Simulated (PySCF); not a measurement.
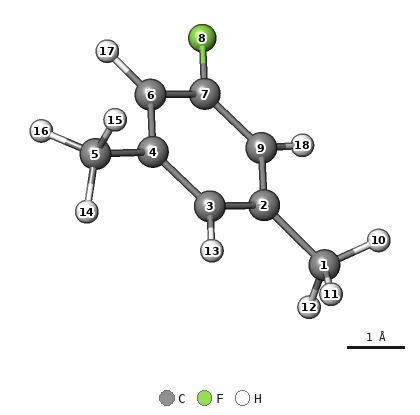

The structure as given in the input (ball-and-stick view, seen at a tilt; atoms are numbered from 1 in the order of the input). Bond lengths as drawn: C–C 1.38 to 1.50 Å, C–F 1.35 Å and C–H 1.08 to 1.09 Å.

NMR shielding calculation of C8H9F

- system: C8H9F (5-fluoro-m-xylene)
- method: GIAO PBE0/pcSseg-1 NMR shielding, non-relativistic, gas phase (PySCF 2.14.0)

The geometry comes from this level: GFN2-xTB. Figures and captions count atoms from 1; the log counts them from 0 in places.

## The input
```
{"job": {"kind": "nmr", "xc": "PBE0", "basis": "pcSseg-1", "pop": false}, "charge": 0, "multiplicity": 1}
C      2.594061    -0.601280    -0.038056
C      1.219091    -0.007068    -0.018749
C      0.090393    -0.812854     0.037327
C     -1.191528    -0.277591     0.031853
C     -2.392295    -1.169955     0.108694
C     -1.344597     1.101209    -0.024321
C     -0.217144     1.897299    -0.079785
F     -0.369766     3.240335    -0.135346
C      1.059149     1.371628    -0.080561
H      3.276421    -0.013007     0.571251
H      2.583338    -1.623634     0.330120
H      2.979800    -0.610124    -1.057551
H      0.211207    -1.885739     0.085892
H     -2.177870    -2.146562    -0.318169
H     -2.682826    -1.313162     1.149694
H     -3.235355    -0.730307    -0.418286
H     -2.322616     1.556449    -0.025663
H      1.911776     2.030682    -0.130000
```

The first line tells a small driver script what to run in PySCF; the rest is the geometry in Å.

Command:
```bash
OMP_NUM_THREADS=1 python <driver script> task.json out
```

## What the program printed
```
coarse grid: 15360 points
cycle   1  E = -409.4778955459  dE =  1.455e+00  |g| = 5.496e-01  |ddm| = 4.075e+00
cycle   2  E = -409.4567022884  dE =  2.119e-02  |g| = 6.647e-01  |ddm| = 1.107e+00
cycle   3  E = -409.5412044803  dE = -8.450e-02  |g| = 1.066e-01  |ddm| = 5.876e-01
cycle   4  E = -409.5438383709  dE = -2.634e-03  |g| = 3.624e-02  |ddm| = 1.391e-01
cycle   5  E = -409.5441542025  dE = -3.158e-04  |g| = 1.229e-02  |ddm| = 4.442e-02
cycle   6  E = -409.5441888035  dE = -3.460e-05  |g| = 2.413e-03  |ddm| = 1.589e-02
cycle   7  E = -409.5441900874  dE = -1.284e-06  |g| = 7.419e-04  |ddm| = 3.466e-03
final grid: 149616 points
cycle   8  E = -409.6037833807  dE = -4.661e-05  |g| = 8.929e-03  |ddm| = 4.954e-02
cycle   9  E = -409.6037762439  dE =  7.137e-06  |g| = 1.111e-02  |ddm| = 2.127e-02
cycle  10  E = -409.6038028802  dE = -2.664e-05  |g| = 1.664e-03  |ddm| = 1.239e-02
cycle  11  E = -409.6038033638  dE = -4.836e-07  |g| = 1.890e-04  |ddm| = 1.754e-03
cycle  12  E = -409.6038033675  dE = -3.765e-09  |g| = 1.372e-04  |ddm| = 2.930e-04
cycle  13  E = -409.6038033723  dE = -4.778e-09  |g| = 2.472e-05  |ddm| = 1.620e-04
cycle  14  E = -409.6038033724  dE = -1.534e-10  |g| = 6.246e-06  |ddm| = 3.259e-05
```

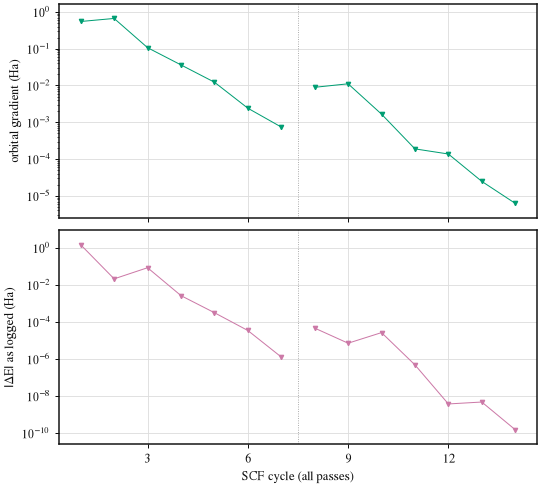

Convergence of the self-consistent field: orbital gradient and size of the energy change against the SCF cycle. The dotted line marks the change from a coarse to the final integration grid. The first 7 cycles use a coarse grid, the final grid takes over at cycle 8, and the field converges after 14 cycles in all.

```
converged SCF energy = -409.6038033724

GIAO shielding tensors (ppm)
atom      isotropic    diamagn.    paramagn.     s11        s22        s33       span
  0 C      162.929     245.030     -82.102    142.089    156.970    189.726     47.637
  1 C       40.919     262.966    -222.047    -58.947      9.382    172.323    231.270
  2 C       57.139     253.317    -196.178    -39.362     61.246    149.534    188.896
  3 C       40.854     263.031    -222.177    -58.842      9.127    172.279    231.121
  4 C      162.911     244.973     -82.062    142.019    157.087    189.626     47.607
  5 C       68.576     254.442    -185.866    -10.767     59.494    157.000    167.768
  6 C       13.502     254.871    -241.370    -72.801     32.227     81.079    153.880
  7 F      288.965     479.002    -190.036    210.137    305.705    351.054    140.917
  8 C       68.701     254.493    -185.791    -10.662     58.560    158.206    168.868
  9 H       29.255      28.395       0.861     24.221     28.551     34.995     10.774
 10 H       29.541      29.614      -0.073     24.453     29.167     35.004     10.551
 11 H       28.976      28.050       0.926     25.328     26.540     35.059      9.731
 12 H       24.713      35.467     -10.755     20.952     23.366     29.820      8.868
 13 H       29.418      29.348       0.070     24.327     29.013     34.915     10.587
 14 H       28.964      28.055       0.908     25.826     25.996     35.068      9.242
 15 H       29.393      28.595       0.798     24.290     28.833     35.055     10.765
 16 H       24.752      32.155      -7.403     21.017     24.528     28.711      7.694
 17 H       24.745      32.126      -7.381     20.965     24.468     28.803      7.838
```

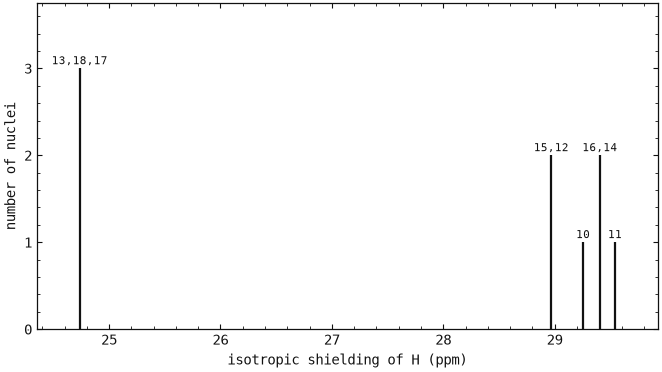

Isotropic shieldings of the hydrogen nuclei in this fixed geometry, labelled by atom number; shielding grows to the right, so chemical shift grows to the left. The least shielded is H13 (24.7 ppm), the most shielded H11 (29.5 ppm).

## Summary

```csv
quantity,value
outcome,converged
total energy,−409.603803 hartree
HOMO,−7.00 eV
LUMO,−0.30 eV
dipole moment,2.00 D
"isotropic shielding, C",13.5 to 162.9 ppm
"isotropic shielding, F",289.0 ppm
"isotropic shielding, H",24.7 to 29.5 ppm
hardware,"1 CPU thread, shared host"
wall time,45 s
peak memory,0.86 GiB
```

## Notes

Settings chosen away from the usual ones: PBE0/pcSseg-1.

Hardware used: one thread of Arm Neoverse N1. The machine was shared with other jobs.
